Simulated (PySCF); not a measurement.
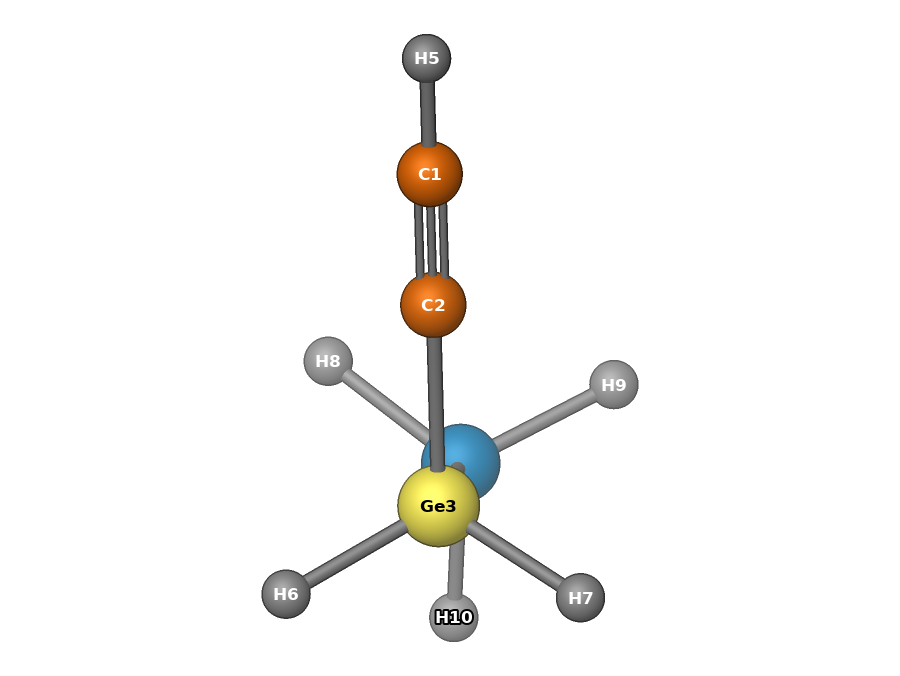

Si4 lies behind Ge3. The molecule seen nearly along the Ge3–Si4 bond, Ge3 in front. Depth is shown by fading: the farther an atom, the more it takes the colour of the background. The geometry was computed by an optimisation with PBE0-D3(BJ)/def2-SVP. No frequency run is at hand to confirm it as a minimum.

Question: What is the torsion angle C2–Ge3–Si4–H8? The sign is positive where the front bond must turn clockwise to cover the back bond.

Answer: −56°, synclinal (gauche). The bonds about Ge3–Si4 are staggered.

Cost: the PBE0-D3(BJ)/def2-SVP geometry optimisation behind this (10 atoms in its input) took 29 s of wall time on one thread of Arm Neoverse V1, with a peak memory of 0.44 GiB. The host was shared with other jobs.
